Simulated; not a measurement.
## PtSe2/PtSe2 (aligned bilayer): band gap by G0W0 on PBE

How far does one-shot GW move the PBE gap of PtSe2/PtSe2 (aligned bilayer)?

Main program and level: unnamed code; PBE, then G0W0 on it, plane waves, PAW.

## 1. Starting point

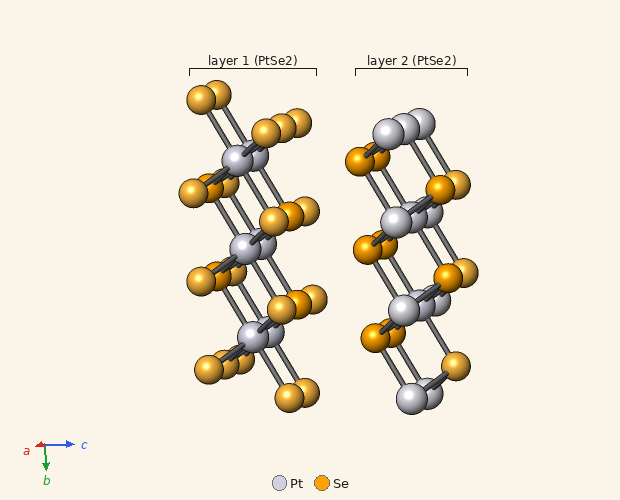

The starting structure, seen from the side, with the c axis across the page (platinum light grey, selenium orange). 1×2×1 cells are drawn. Some periodic images of atoms are drawn too.

The cell holds 6 atoms: 2 Pt and 4 Se. Cell: a = 3.740 Å, b = 3.740 Å, c = 43.900 Å, α = 90.0°, β = 90.0°, γ = 120.0°. It derives from Pt1Se2. Regions: layer 1 (PtSe2), 3 atoms (1 Pt and 2 Se); layer 2 (PtSe2), 3 atoms (1 Pt and 2 Se). Vacuum lies along c.

The start is a generated structure, not a measured one. At the settings of the band run the largest force is still 0.10 eV/Å. Spin-orbit coupling is left out unless a step names it. The Coulomb interaction is cut off across the vacuum.

## 2. Relaxing the structure

Gaps follow bond lengths, so the structure is brought to rest first.

This step: DFT, PBE-D3(BJ), plane waves, PAW; PAW set soft_1.

Contents of input.yaml:

```yaml
crystal:
  lattice:
    - [3.74, 0.0, 0.0]
    - [-1.87, 3.2389350102, 0.0]
    - [0.0, 0.0, 43.9]
  atoms:
    - { symbol: Pt, position: [0.0, 0.0, 0.4348519362] }
    - { symbol: Se, position: [0.3333333333, 0.6666666667, 0.4646924829] }
    - { symbol: Se, position: [0.6666666667, 0.3333333333, 0.4050113895] }
    - { symbol: Pt, position: [0.3333333333, 0.6666666667, 0.5651480638] }
    - { symbol: Se, position: [0.6666666667, 0.3333333333, 0.5949886105] }
    - { symbol: Se, position: [0.0, 0.0, 0.5353075171] }
  periodic: [true, true, false]
kpoints:
  mp_grid: { grid: [6, 6, 1] }
hamiltonian:
  xc: pbe
  dispersion: d3bj
  pseudopotentials: { kind: paw, paw: { folder: soft_1 } }
scf:
  occupations: { method: fermi_dirac, width: 0.02 }
relax:
  f_tol: 0.01
  max_steps: 100
```

The run is started by

```
> dft run input.yaml --threads 32 --pin off --max-ram 82944MiB --backend cuda --events-out ev --progress --plain --runs-dir out --devices 1 --max-vram 78GiB
```

Numbers of over 12 decimals in the logs are rounded to 6 here.

Output:

```text
The last accepted step is kept in <dir> (removed where the run ends without a failure and the disk answers)
GPUs: using 1 of 1 available (devices: 1).
Engine: dft, aarch64-unknown-linux-gnu
Pseudopotentials: kind: paw
Pseudopotential: Pt, paw, valence charge 18, recommended cutoff 420 eV (normal), soft_1/Pt.paw
Pseudopotential: Se, paw, valence charge 16, recommended cutoff 420 eV (normal), soft_1/Se.paw
Functional definition: PBE
  parameter kappa = 0.804
  parameter beta = 0.066725
  exchange = pbe_x(kappa = kappa, mu = beta*pi^2/3)
  correlation = pbe_c(beta = beta)
[...]
Crystal: 6 atoms, lattice volume = 531.788 Å³
Basis set: ecut = 420 eV, 10467 PW (Γ), exchange–correlation on 50×50×600 points (8 copies of the dense FFT grid, shifted against one another)
Bands: 60, of which v1, the nominal top of the filled ones, is band 50 counted from 1 (49 counted from 0)
Symmetry: 12 space group operations
Space group: P-3m1 (ITA 164), of the structure as read, at distance tolerance 8.1e-5 Å
k-points: 7 of 36
Non-local potential: Pt, projectors of the file, l = 0: 3, l = 1: 2, l = 2: 2, l = 3: 1
Non-local potential: Se, projectors of the file, l = 0: 2, l = 1: 2, l = 2: 3, l = 3: 1
PAW form: soft (Blöchl's): semilocal exchange-correlation on the pseudo side does not see the compensation charge
PAW one-centre angular grid: Pt, 590 points (default); XC on 64 Gauss nodes
PAW one-centre angular grid: Se, 590 points (default); XC on 64 Gauss nodes
Initial density: superposition of atomic densities (neutral atoms: chi_scale 0, normalization atom)
Initial wavefunctions: pseudopotential atomic-orbital guess
[...]
Functional: x = pbe(κ = 0.804, μ = 0.219515), c = pbe(β = 0.066725)
SCF iter   1: F=—  HF=-46931.837053 eV  |F-HF|=—  |Δ(HF+E_count)|=         —  Δρ=3.91e-2  dr2=9.02e0  ethr=3.10e-3  ⟨swp⟩=13.7  Hψ=2133  notcnv=0  defer=1
preconditioner: auto → Resta (q_TF=auto, 2.065 Å⁻¹)  ε∞=2.3  [insulator: Δε(μ)=1.374 eV  Ē_g=9.371 eV  σ=0.020 eV  W_gap=1.00  n_scr=82 (ndim 8)  ℏωp=10.7 eV  f_vac=0.730  D(μ)=0.00/eV (n_scr^D=0)  ε∞_Penn≈2.3  vacuum switching on, ρ_ref=6.4e-3 e/Å³]
SCF iter   2: F=—  HF=-46931.216672 eV  |F-HF|=—  |Δ(HF+E_count)|=   6.20e-1  Δρ=2.24e-2  dr2=5.24e0  ethr=3.10e-3  ⟨swp⟩=4.1  Hψ=1030  notcnv=0  defer=42
[...]
SCF iter   9: F=-46930.222384 eV  HF=-46930.222385 eV  |F-HF|=1.06e-6  |Δ(HF+E_count)|=   1.81e-6  Δρ=8.98e-6  dr2=1.44e-6  ethr=2.50e-9  ⟨swp⟩=5.9  Hψ=2083  notcnv=0
SCF 1 converged in 9 iterations: F = -46930.222384 eV  dr2 = 1.44e-6
  greatest PAW one-centre occupation: 1.000 electrons in one spin orbital (limit 2), on the Pt atom at site 3 (counted from 0), in its partial waves of l = 0
relax step   1: F+E_penalty+E_count = -46930.22238375 eV  Δ(F+E_penalty+E_count) = +0.000e0 eV  max|allowed force component| = 7.596e-2 eV/Å  Δτ_max = 0.0000 Å  (9 SCF iters, dr2 threshold 2.50e-6 eV, accepted)
[...]
relax step   2: F+E_penalty+E_count = -46930.21927949 eV  Δ(F+E_penalty+E_count) = +3.104e-3 eV  max|allowed force component| = 9.570e-2 eV/Å  Δτ_max = 0.1919 Å  (9 SCF iters, dr2 threshold 3.61e-7 eV, rejected (line search))
[...]
relax step   3: F+E_penalty+E_count = -46930.22944971 eV  Δ(F+E_penalty+E_count) = -7.066e-3 eV  max|allowed force component| = 1.240e-1 eV/Å  Δτ_max = 0.0785 Å  (10 SCF iters, accepted)
[...]
relax step   4: F+E_penalty+E_count = -46930.23152164 eV  Δ(F+E_penalty+E_count) = -2.072e-3 eV  max|allowed force component| = 3.399e-2 eV/Å  Δτ_max = 0.0313 Å  (7 SCF iters, dr2 threshold 9.60e-7 eV, accepted)
[...]
relax step   5: F+E_penalty+E_count = -46930.23163393 eV  Δ(F+E_penalty+E_count) = -1.123e-4 eV  max|allowed force component| = 1.772e-3 eV/Å  Δτ_max = 0.0027 Å  (6 SCF iters, accepted)
SCF converged after 6 iterations
Free energy (F): -46930.231634 eV
Harris-Foulkes:  -46930.231634 eV  (|F-HF|=5.96e-9)
Internal energy: -46930.231634 eV  (E = F + TS)
E sigma→0 (E₀):  -46930.231634 eV
Fermi energy:    -4.754515 eV
--- Per-component energies (eV) ---
  E_band       = -3697.105966
  E_kinetic    = 1632.645923
  E_local      = -578292.418196  (includes V_loc(G=0)·N_el)
  E_nonlocal   = -1008.859492
  E_hartree    = 288132.441690
  E_xc         = -804.279665
  E_vxc        = -903.229607  (∫ρ·V_xc dr)
  E_paw        = -27488.958506  (= ΣΔE_a)
  E_vpaw       = -1390.128339  (= ΣTr[D̂ρ^β])
  E_aug_tail   = 0.000740  (compensation charges beyond the density's cutoff)
  E_ewald      = 270901.347636
  E_disp       = -2.151764  (pairwise vdW)
  E_smearing   = -0.000000  (= −TS)
  E_closure    = -0.000000  (closes the sum)
  Σ components = -46930.231634   (vs F -46930.231634, Δ=0.00e0)
--- Forces (eV/Å), atoms counted from 1 ---
  atom   1  Pt     0.00000000    -0.00000000    -0.00091931
  atom   2  Se     0.00000000    -0.00000000    -0.00098915
  atom   3  Se     0.00000000     0.00000000     0.00177170
  atom   4  Pt     0.00000000     0.00000000     0.00091931
  atom   5  Se     0.00000000    -0.00000000    -0.00177170
  atom   6  Se    -0.00000000     0.00000000     0.00098915
  max |Σ_I F_I| component: 4.34e-19 eV/Å
--- Relaxed structure (5 steps of the walk, 4 accepted, 0 SCFs on fresh bases) ---
  F+E_penalty+E_count = -46930.23163393 eV   max|allowed force component| = 1.772e-3 eV/Å
  cell:  # Å, volume = 531.7878 Å³
    - [3.740000, 0.0, 0.0]
    - [-1.870000, 3.238935, 0.0]
    - [0.0, 0.0, 43.9]
  atoms:
    - { symbol: Pt, position: [3.3859247352747992e-18, 0, 0.437102] }
    - { symbol: Se, position: [0.333333, 0.666667, 0.466739] }
    - { symbol: Se, position: [0.666667, 0.333333, 0.407269] }
    - { symbol: Pt, position: [0.333333, 0.666667, 0.562898] }
    - { symbol: Se, position: [0.666667, 0.333333, 0.592731] }
    - { symbol: Se, position: [-3.080045167722716e-18, 0, 0.533261] }
```

Run time: 2.4 s. Hardware: 1 × NVIDIA GB200 (shared by 2 runs) with 32 threads of Arm Neoverse V2, shared host; peak memory 1.1 GiB.

Relaxation path:

| step | energy less that of the first step (eV) | largest force component (eV/Å) |
| --- | --- | --- |
| 1 | 0.0000 | 0.0760 |
| 2 | 0.0031 | 0.0957 |
| 3 | -0.0071 | 0.1240 |
| 4 | -0.0091 | 0.0340 |
| 5 | -0.0093 | 0.0018 |

Relaxation step 2 was tried and not accepted.

The run keeps the 12 symmetry operations that it works with, so distortions that break them were not tested.

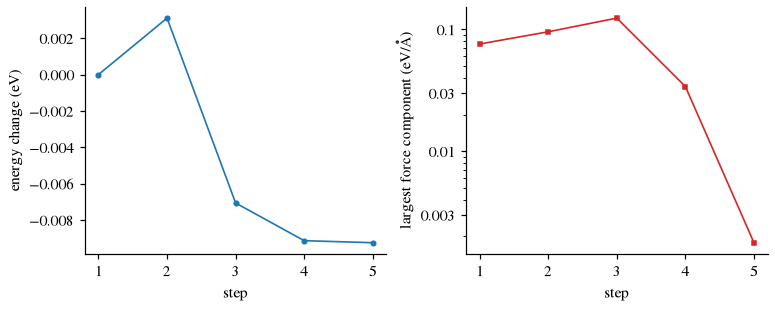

Energy and largest force along the relaxation.

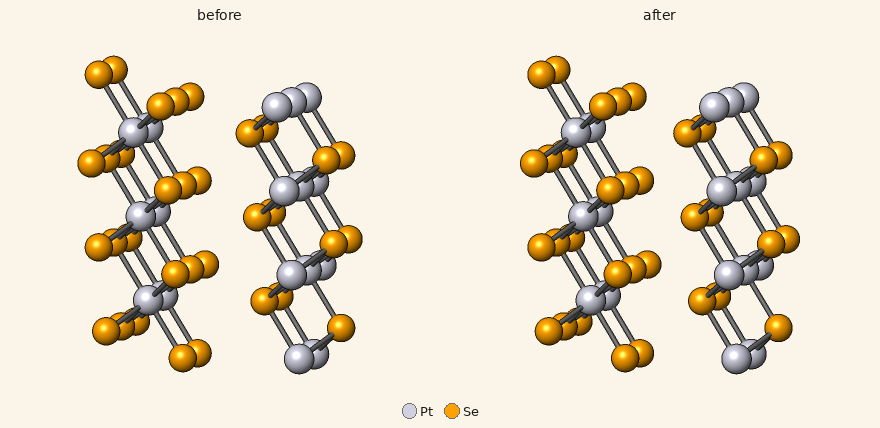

The structure before and after the relaxation, drawn at the same scale.

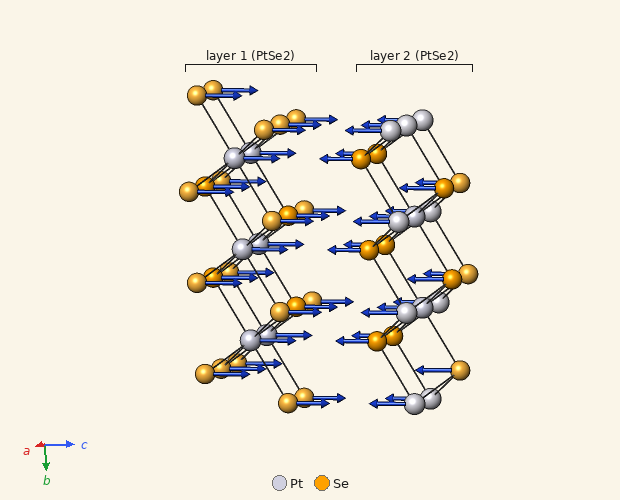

Displacements in the relaxation, exaggerated; the longest in the cell stands for 0.10 Å. 1×2×1 cells are drawn. Some periodic images of atoms are drawn too.

The atoms that moved most (Å):

| atom | dx | dy | dz | length |
| --- | --- | --- | --- | --- |
| Se5 | 0.000 | 0.000 | -0.099 | 0.099 |
| Se3 | 0.000 | 0.000 | 0.099 | 0.099 |
| Pt1 | 0.000 | 0.000 | 0.099 | 0.099 |
| Pt4 | 0.000 | 0.000 | -0.099 | 0.099 |
| Se6 | 0.000 | 0.000 | -0.090 | 0.090 |
| Se2 | 0.000 | 0.000 | 0.090 | 0.090 |

The relaxed structure:

```xyz
6
Lattice="3.7400 0.0000 0.0000 -1.8700 3.2389 0.0000 0.0000 0.0000 43.9000" Properties=species:S:1:pos:R:3
Pt    0.0000    0.0000   19.1888
Se    0.0000    2.1593   20.4899
Se    1.8700    1.0796   17.8791
Pt    0.0000    2.1593   24.7112
Se    1.8700    1.0796   26.0209
Se    0.0000    0.0000   23.4101
```

## 3. Bands along the symmetry lines

Levels along a band path, at the cheap level, show where the edges lie and whether the meshes to come will hold them.

This step: DFT, PBE, plane waves, PAW; PAW set soft_1.

The cell differs from the one that the last finished run ended in (c 43.900 → 39.500 Å).

Contents of input.yaml:

```yaml
crystal:
  lattice:
    - [3.74, 0.0, 0.0]
    - [-1.87, 3.2389350102, 0.0]
    - [0.0, 0.0, 39.5]
  atoms:
    - { symbol: Pt, position: [0.0, 0.0, 0.4300956978] }
    - { symbol: Se, position: [0.3333333333, 0.6666666667, 0.4630343396] }
    - { symbol: Se, position: [0.6666666667, 0.3333333333, 0.3969395353] }
    - { symbol: Pt, position: [0.3333333333, 0.6666666667, 0.5699043022] }
    - { symbol: Se, position: [0.6666666667, 0.3333333333, 0.6030604647] }
    - { symbol: Se, position: [0.0, 0.0, 0.5369656604] }
  periodic: [true, true, false]
kpoints:
  mp_grid: { grid: [6, 6, 1] }
  band_path:
    path:
      - [0, 0, 0]
      - [0.5, 0, 0]
      - [0.3333333333333, 0.3333333333333, 0]
      - [0, 0, 0]
    npoints: 10
hamiltonian:
  xc: pbe
  pseudopotentials: { kind: paw, paw: { folder: soft_1 } }
scf:
  occupations: { method: fermi_dirac, width: 0.02 }
  n_extra_bands: 6
output:
  eigenvalues: true
  forces: true
  stress: true
```

Output:

```text
[...]
GPUs: using 1 of 1 available (devices: 1).
[...]
device memory: the entry about to start is reckoned to put 12.8 GiB on a device that reports 166.1 GiB free (of which the cap on the GPU budget leaves the run 78.0 GiB)
GPU FFT provider: cuFFT
GPU libraries: cuBLAS 13.8.1, cuFFT 12.4.0, cuSOLVER 12.3.2
GPU matrix products: emulated (plane waves: as basis.precision tells), large ones in fixed point in workspaces of 1.00 GiB
Crystal: 6 atoms, lattice volume = 478.488 Å³
Basis set: ecut = 420 eV, 9409 PW (Γ), exchange–correlation on 50×50×540 points (8 copies of the dense FFT grid, shifted against one another)
Bands: 56, of which v1, the nominal top of the filled ones, is band 50 counted from 1 (49 counted from 0)
Symmetry: 12 space group operations
[...]
k-points: 7 of 36
[...]
GPU buffer pool allocated for 168750 grid points (all kernels)
GPU transforms: local potential and band sums: pruned to the plane-wave sphere, on 25×25×270
[...]
SCF iter   1: F=—  HF=-46929.683172 eV  |F-HF|=—  |Δ(HF+E_count)|=         —  Δρ=4.11e-2  dr2=8.93e0  ethr=3.10e-3  ⟨swp⟩=12.6  Hψ=2057  notcnv=0
[...]
SCF iter  11: F=-46928.079859 eV  HF=-46928.079859 eV  |F-HF|=1.69e-8  |Δ(HF+E_count)|=   2.79e-8  Δρ=9.17e-7  dr2=2.42e-8  ethr=1.00e-10  ⟨swp⟩=16.3  Hψ=2259  notcnv=0
SCF 1 converged in 11 iterations: F = -46928.079859 eV  dr2 = 2.42e-8
[...]
NSCF: frozen V_eff on 31 k-points, pencils in batches of 32, up to order 248
SCF converged after 11 iterations
Free energy (F): -46928.079859 eV
[...]
Internal energy: -46928.079859 eV  (E = F + TS)
E sigma→0 (E₀):  -46928.079859 eV
Fermi energy:    -4.754506 eV
[...]
--- Forces (eV/Å), atoms counted from 1 ---
  atom   1  Pt    -0.00000000    -0.00000000    -0.08447922
  atom   2  Se    -0.00000000    -0.00000000    -0.04788098
  atom   3  Se    -0.00000000     0.00000000    -0.09640960
  atom   4  Pt     0.00000000     0.00000000     0.08447922
  atom   5  Se     0.00000000    -0.00000000     0.09640960
  atom   6  Se     0.00000000     0.00000000     0.04788098
  max |Σ_I F_I| component: 3.47e-17 eV/Å
--- 2D stress c σ (N/m, compression-positive) ---
        1.409507      -0.000000       0.000000
        0.000000       1.409507       0.000000
        0.000000       0.000000       0.000000
  P = ½ c Tr σ = 1.4095 N/m
--- Band table (eV; the first three rows and the last of 7) ---
  k-point 0: bands = [... 46 lower, -5.8351, -5.6923, -5.6923, -5.4865, -2.8479, -2.8479, -2.7215, -2.7215, ... 2 higher]
  k-point 1: bands = [... 46 lower, -5.9167, -5.8768, -5.7514, -5.2336, -4.1251, -3.8310, -3.1991, -2.9891, ... 2 higher]
  k-point 2: bands = [... 46 lower, -6.6732, -6.5181, -6.4630, -6.0715, -4.2027, -3.5031, -3.2926, -2.9841, ... 2 higher]
  k-point 6: bands = [... 46 lower, -6.7430, -6.6489, -6.6376, -6.6376, -4.2961, -3.9353, -3.9353, -3.5709, ... 2 higher]
```

Elapsed: 1.7 s, on 1 × NVIDIA GB200 (shared by 2 runs) with 32 threads; peak memory 1.1 GiB.

This step gave:

```yaml
filled_bands: 50
gap: 0.6317 eV
valence_top_at: k = (0.067, 0.067, 0.000)
conduction_bottom_at: k = (0.250, 0.000, 0.000)
least_direct_gap: 1.071 eV
cell_height: 39.5 Å
thickness_between_outer_atoms: 8.142 Å
ionisation_potential_top_face: 5.145 eV
electron_affinity_top_face: 4.513 eV
```

The gap is indirect, with the least direct gap 0.44 eV higher.

The electronic bands at the labelled points (eV, zero at the top of the highest nominally filled band):

| point | band 47 | band 48 | band 49 | band 50 | band 51 | band 52 | band 53 | band 54 |
| --- | --- | --- | --- | --- | --- | --- | --- | --- |
| Γ | -0.69 | -0.55 | -0.55 | -0.34 | 2.30 | 2.30 | 2.42 | 2.42 |
| M | -2.49 | -2.33 | -2.18 | -1.70 | 1.55 | 1.94 | 2.09 | 2.30 |
| K | -1.60 | -1.50 | -1.49 | -1.49 | 0.85 | 1.21 | 1.21 | 1.57 |
| Γ | -0.69 | -0.55 | -0.55 | -0.34 | 2.30 | 2.30 | 2.42 | 2.42 |

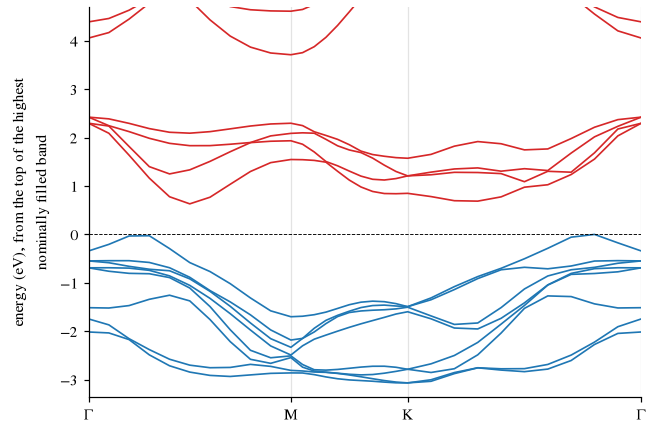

Electronic bands along the path; lines of filled and empty bands in two colours.

(Continued in part 2 of 2.)

[Paths, hosts, dates, memory and timing lines, banners, echoed tables and standing remarks are left out of the program output.]

[Logs are printed without paths, hosts, clocks, repeated set-up lines and the standing remarks that a program may print on its own settings, such as how far it seeks lower states.]

[Runs of the session that timed out or met a known fault of the program may be left out.]

[Cells called generated may have been cut or substituted from an entry of the Crystallography Open Database or the Materials Project.]

[Hosts, paths, dates, database ids (printed as entryN), source tags and the programs' standing remarks are cut or masked in the printed files.]
